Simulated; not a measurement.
# H$_{10}$O$_{3}$Si$_{4}$···H$_{2}$O: what the fields show

The calculation's input:

```
crystal:
  periodic: [false, false, false]
  atoms:
    - {symbol: Si, position_ang: [-0.802444, -0.330605, 0.232408]}
    - {symbol: O, position_ang: [-0.384644, -0.278735, -1.351638]}
    - {symbol: Si, position_ang: [0.444009, -1.264287, -2.380369]}
    - {symbol: O, position_ang: [-0.002935, 0.802059, 1.059389]}
    - {symbol: Si, position_ang: [0.304923, 2.397494, 1.289356]}
    - {symbol: O, position_ang: [-0.366211, -1.785897, 0.806769]}
    - {symbol: Si, position_ang: [0.607451, -2.475454, 1.935029]}
    - {symbol: H, position_ang: [-2.256437, -0.161911, 0.343358]}
    - {symbol: H, position_ang: [-1.059094, 1.641983, -1.783011]}
    - {symbol: O, position_ang: [-1.446157, 2.386243, -1.307977]}
    - {symbol: H, position_ang: [-0.336091, -2.494941, -2.660046]}
    - {symbol: H, position_ang: [0.647015, -0.502612, -3.636981]}
    - {symbol: H, position_ang: [1.760273, -1.632672, -1.800602]}
    - {symbol: H, position_ang: [1.164641, 2.482532, 2.497892]}
    - {symbol: H, position_ang: [1.057873, 2.959871, 0.140077]}
    - {symbol: H, position_ang: [-0.940116, 3.164805, 1.523351]}
    - {symbol: H, position_ang: [0.378728, -3.939568, 1.888709]}
    - {symbol: H, position_ang: [0.278803, -1.958640, 3.287577]}
    - {symbol: H, position_ang: [2.031942, -2.185016, 1.630307]}
    - {symbol: H, position_ang: [-1.081629, 3.175451, -1.713699]}
basis:
  gaussian: {orbitals: def2-TZVPP}
hamiltonian: {xc: pbe0, dispersion: d4}
output: {orbitals: {seedname: orbitals}}
```

Run with:

```sh
dft run in.yaml --threads 4 --pin off --events-out ev --progress --plain --max-ram 63488MiB --backend cuda --devices 0, --max-vram 37GiB
```

The reactant side of a reaction path; geometry: PBE0-D4/def2-TZVP.

All numbers below come from RKS PBE0-D4/def2-TZVPP.

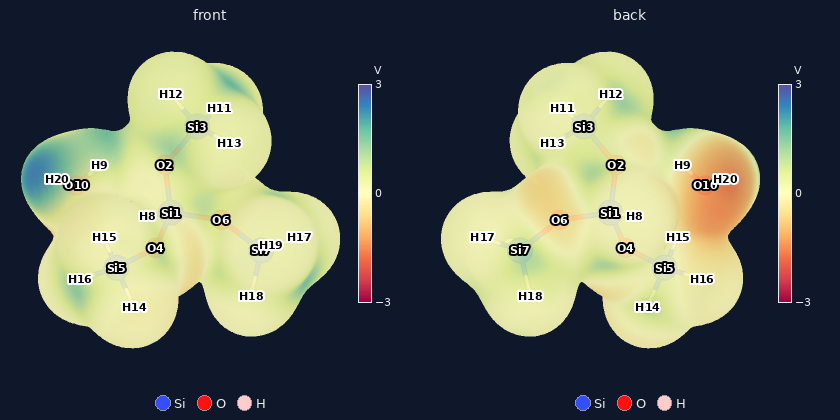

Figure 1. The electrostatic potential painted on the density surface at 0.002 e/bohr³, seen from the front and from behind; the colour scale runs from red (negative) to blue (positive).

**Where is the surface potential most negative and most positive?**

The most negative region (about −1.5 V) lies over O10, the most positive (about +2.3 V) over H20. O10 is a likely acceptor of a hydrogen bond.

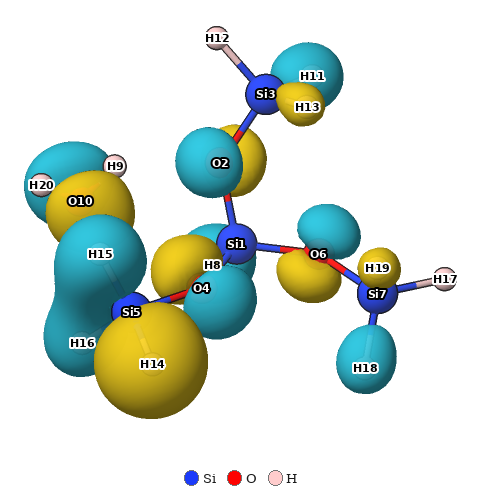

Figure 2. The HOMO at ±0.08 Å⁻³ᐟ² (yellow and cyan are the two phases), seen at a tilt.

**What is the character of this orbital?**

It lies mainly on O10 (about 20 %), Si5 (about 15 %), H14 (about 15 %), O4 (about 10 %) and O2 (about 5 %). Its energy is −8.72 eV.

Time and hardware: the PBE0-D4/def2-TZVPP run behind this (20 atoms in its input) needed 4 s of wall time on one NVIDIA H100 GPU, with 4 threads of AMD EPYC 7R13. The host and GPU were shared, and the program was a development build.
